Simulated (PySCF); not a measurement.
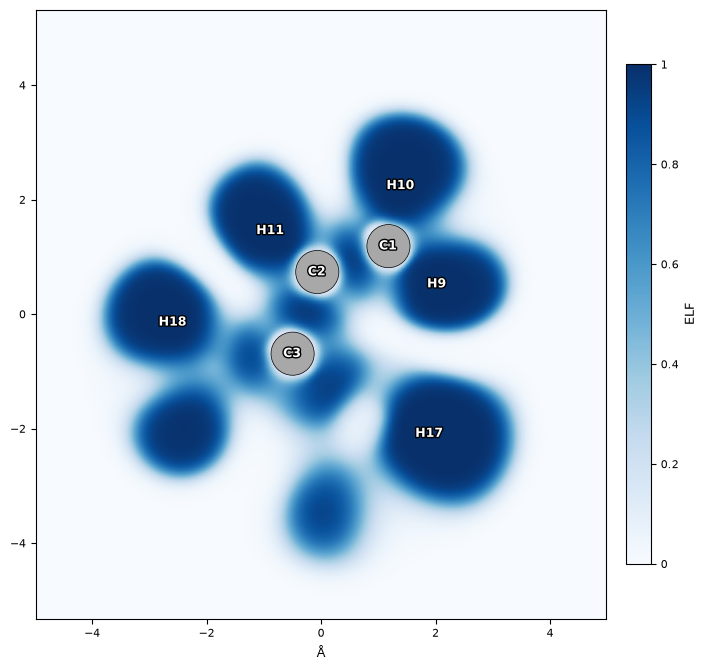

Figure. C$_{5}$H$_{13}$FSi$_{2}$. Electron localisation function on the plane of atoms C2, C1 and H9. Grey discs cover the atomic cores.

Geometry: GFN2-xTB.

Level of theory: PBE0/pcSseg-1, SCF density, gas phase, non-relativistic in PySCF.

```xyz
21

C    -1.3543   -0.0825   -2.0296
C    -0.8449   -0.6416   -0.9441
C    -0.2333    0.0630    0.2194
Si   -1.6688    0.3485    1.4632
Si    0.5730    1.7387   -0.2594
C     0.7932   -0.8592    0.8880
C     1.9898   -1.1688   -0.0002
F     2.8408   -0.0883   -0.0607
H    -1.3379    0.9830   -2.1844
H    -1.8104   -0.6717   -2.8077
H    -0.8983   -1.7225   -0.8443
H    -2.6835    1.1982    0.8477
H    -1.1413    0.9553    2.6868
H    -2.2618   -0.9499    1.8016
H     1.3216    1.6032   -1.5061
H     1.4267    2.1683    0.8456
H    -0.4778    2.7462   -0.4461
H     0.3274   -1.8135    1.1530
H     1.1660   -0.4056    1.8089
H     1.6830   -1.3832   -1.0288
H     2.5818   -2.0007    0.3970
```

> What does the map show?

- Atoms in the plane: C and H.
- C–C (1.32 Å): the ELF peaks at about 0.95 between the atoms: a multiple bond.
- C–H (1.08 Å): the ELF climbs to about 1 towards the hydrogen, as it does in any bond to H: a covalent bond by its length.
- C–C (1.49 Å): the ELF peaks at about 0.95 between the atoms (localised, covalent bonding).

The PBE0/pcSseg-1 NMR shielding run behind this (21 atoms in its input) needed 87 s of wall time on one thread of Arm Neoverse N1, with a peak memory of 0.89 GiB. The host was shared with other jobs, which can slow a run.
